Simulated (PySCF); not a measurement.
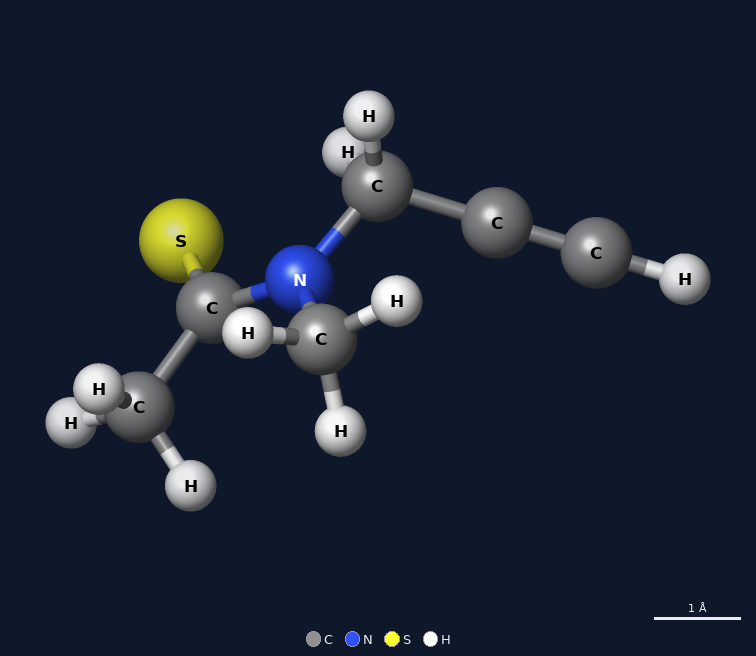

Every bond is drawn as one stick, whatever its order.

> Give the formula.

C6H9NS, 17 atoms: 6 carbon, 9 hydrogen, 1 nitrogen and 1 sulfur.

> What is the point group of this geometry?

C1.

More results for the same structure follow; atom numbers are the same in all pictures, views and colours differ. The geometry was computed by an optimisation with PBE0-D3(BJ)/def2-SVP. No frequency run is at hand to confirm it as a minimum.

**Charges**

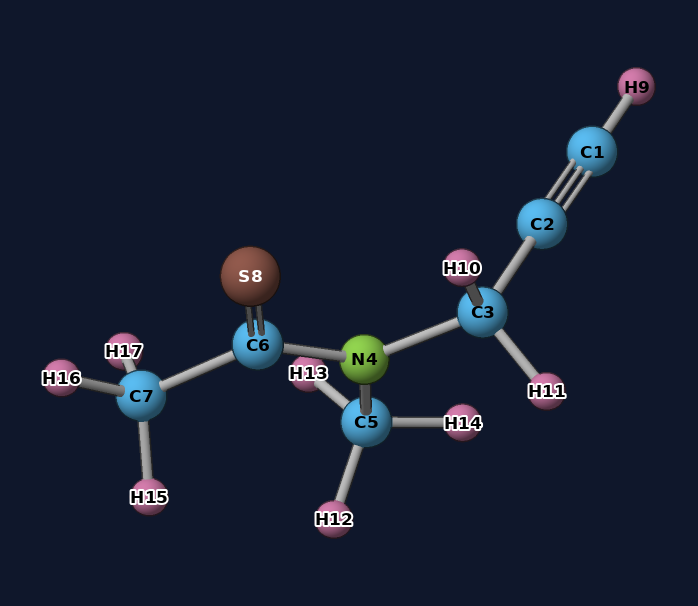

The questions are on Hirshfeld charges. No frequency run is at hand to confirm it as a minimum. Method: PBE0/pcSseg-1 in acetonitrile (IEF-PCM) (PySCF 2.14.0).

> Which atom carries the highest charge (most positive or least negative)?

H9 (0.11 e).

> And the lowest?

S8 (−0.32 e).

Give the Hirshfeld charges atom by atom.

```
atom  value (e)
  C1      −0.12
  C2      −0.05
  C3      −0.01
  N4       0.00
  C5      −0.05
  C6       0.09
  C7      −0.12
  S8      −0.32
  H9       0.11
 H10       0.03
 H11       0.07
 H12       0.06
 H13       0.06
 H14       0.06
 H15       0.06
 H16       0.04
 H17       0.06
```

**Dipole moment**

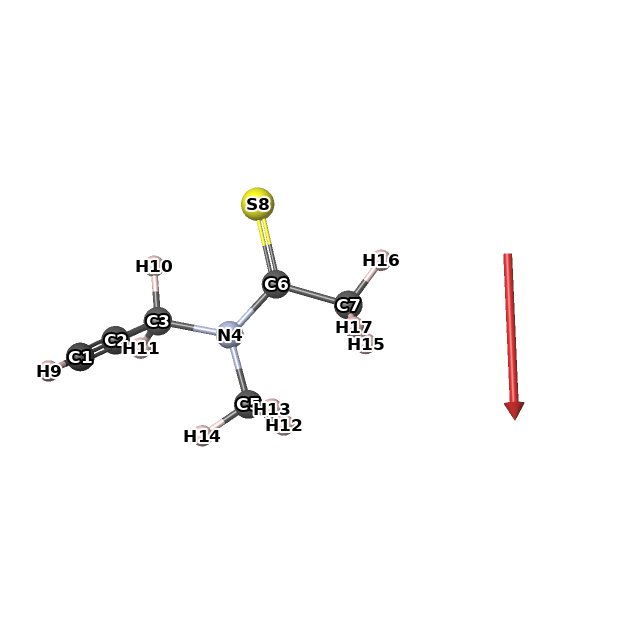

The arrow beside the molecule shows the direction of the dipole moment, from the negative to the positive end (its length means nothing). No frequency run is at hand to confirm it as a minimum. Method: ωB97X-D/def2-SVPD in chloroform (IEF-PCM) (PySCF 2.14.0).

> How large is the dipole moment?

6.44 D; it points from the side of S8 to the side of H14 (the outermost atoms at the two ends).

**NMR shielding**

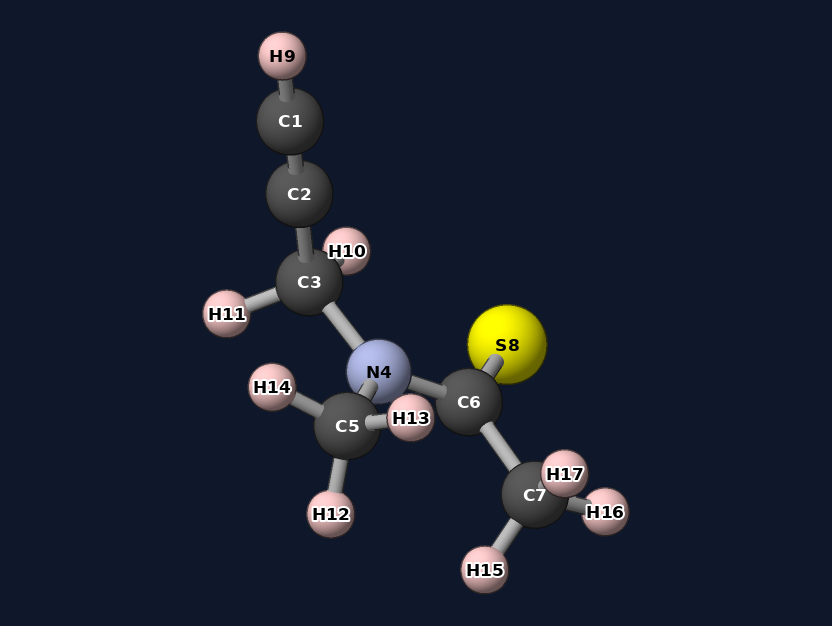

No frequency run is at hand to confirm it as a minimum. Level of theory: GIAO PBE0/pcSseg-1 NMR shielding, non-relativistic, IEF-PCM acetonitrile (PySCF 2.14.0). Principal shieldings σ11 ≤ σ22 ≤ σ33, span Ω = σ33 − σ11, skew κ = 3(σiso − σ22)/Ω.

Give the shielding tensors of the N atoms.

| atom | σ11 | σ22 | σ33 | σiso | Ω | κ |
| --- | --- | --- | --- | --- | --- | --- |
| N4 | −65.3 | 156.4 | 168.4 | 86.5 | 233.7 | −0.90 |

Shieldings and span in ppm.

**Quadrupole coupling**

No frequency run is at hand to confirm it as a minimum. Electric field gradients from the ground-state density, PBE0/pcSseg-1 in acetonitrile (IEF-PCM) (PySCF 2.14.0), non-relativistic apart from any core potentials.

Give the largest field-gradient component, the quadrupole coupling constant and the asymmetry for 14N at N4 (Q = 20.44 mb), 33S at S8 (Q = −67.81 mb).

| atom | V_zz (a.u.) | e²qQ/h (MHz) | η |
| --- | --- | --- | --- |
| N4 | −0.843 | −4.05 | 0.05 |
| S8 | −2.147 | 34.2 | 0.86 |

Wall times with 17 atoms in the input: PBE0/pcSseg-1 NMR shielding, 46 s; TDDFT wB97X-D/def2-SVPD, 75 s; PBE0-D3(BJ)/def2-SVP geometry optimisation, 2 min. They ran on one thread (processor not recorded). Each time covers all that its run computed.
